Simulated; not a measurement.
# Single-point calculation, with input and output: NaI (charge +1)

The run: single-point calculation of NaI (Sodium Iodide), charge +1, multiplicity 2. Method and program: HSE06/STO-3G, UKS.

The geometry is that of the parent species in another charge or spin state. The geometry comes from this level: GFN2-xTB.

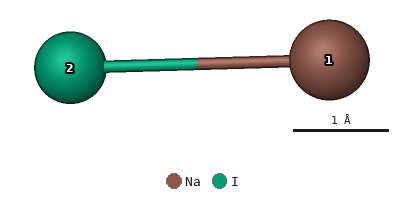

*The input geometry (ball-and-stick view, seen at an oblique angle; atoms are numbered from 1 in the order of the input). Sticks mark near contacts.*

### Input file
```yaml
basis:
  gaussian: {orbitals: STO-3G}
crystal:
  periodic: [false, false, false]
  atoms:
    - {symbol: Na, position_ang: [0.000000, 0.000000, 0.000000]}
    - {symbol: I, position_ang: [0.000000, 0.000000, 2.803120]}
total_charge: 1
magnetization: {spin_polarized: true, initial_magnetization: 1}
hamiltonian: {xc: {name: HSE06}}
accuracy: high
```

Hardware: 1 thread of Intel Xeon (Sapphire Rapids), 16 GiB of memory available, shared host.

Command:
```bash
dft run molecule.yaml --threads 1 --pin off --max-ram 2610MiB --events-out events.jsonl --progress --plain --runs-dir runs
```

### The program's output
```
Functional definition: HSE06
  name "HSE06"
  parameter a = 0.25
  parameter omega = 0.11/bohr
  exchange = pbe_x - a*pbe_x_sr(omega) + a*exact_x_sr(omega)
  correlation = pbe_c
475 factors; integrals over basis functions are off by at most 5.0e-9 eV
52 factors; integrals over basis functions are off by at most 1.6e-9 eV
mean field evaluation 1: about -190822.8533 eV, gradient 9.7e0 eV
mean field evaluation 2: about -190823.2095 eV, gradient 5.8e0 eV
mean field evaluation 4: about -190823.3262 eV, gradient 8.7e-2 eV
mean field evaluation 8: about -190823.3398 eV, gradient 3.0e-4 eV
mean field evaluation 16: about -190823.3412 eV, gradient 3.2e-1 eV
mean field -190823.33983682 eV, -7012.6283942977 hartree, gradient 8.9e-9 eV, S^2 0.750168; 2 other end points of the search recorded, 0 dependent functions left out
reference -190823.33983854 eV, -7012.6283943612 hartree; 32, 31 occupied and 4, 5 virtual orbitals, 475 factors
Total energy: -190823.33983854 eV, -7012.6283943612 hartree
```

### Key numbers

- outcome: converged
- total energy: −7012.628394 hartree
- basis functions: 36
- ⟨S²⟩: 0.750
- SCF solution under orbital rotations: stable
- wall time: 3.9 s
- peak memory: 0.19 GiB
